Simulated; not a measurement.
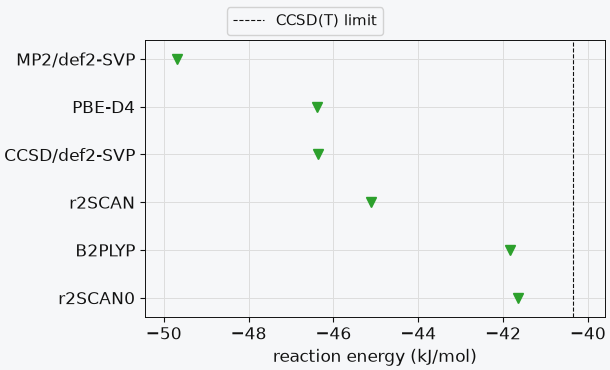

Electronic reaction energy of CH₆B₂O₂ (BOC(B)O) + CH₄O (CO) → C₂H₇BO₂ (BC(O)OC) + BH₃O (BO) (SMILES in brackets) at several levels (functionals in def2-TZVPP unless a basis is named), isolated molecules at PBE0-D4 triple-zeta geometries, minima by their frequencies, no zero-point or thermal terms. The line is frozen-core CCSD(T) at the basis limit (MP2 extrapolated from triple and quadruple zeta, plus CCSD(T) less MP2 in a smaller set). B2PLYP holds a correlation term that converges slowly with the basis, so part of the distance to the limit is basis error. No dispersion term is added to r2SCAN, B2PLYP and r2SCAN0. The distance of MP2/def2-SVP and CCSD/def2-SVP to the limit includes basis error.

What range do the values span, the line included?

Answer. From −49.7 kJ/mol (MP2/def2-SVP) to −40.3 kJ/mol (CCSD(T) limit).

Give the values.

Answer.
```
        level  kJ/mol  less CCSD(T) limit
 MP2/def2-SVP   −49.7                −9.4
       PBE-D4   −46.4                −6.1
CCSD/def2-SVP   −46.4                −6.0
       r2SCAN   −45.1                −4.8
       B2PLYP   −41.8                −1.5
      r2SCAN0   −41.6                −1.3
CCSD(T) limit   −40.3                 0.0
```

Note: one conformer of each flexible molecule.
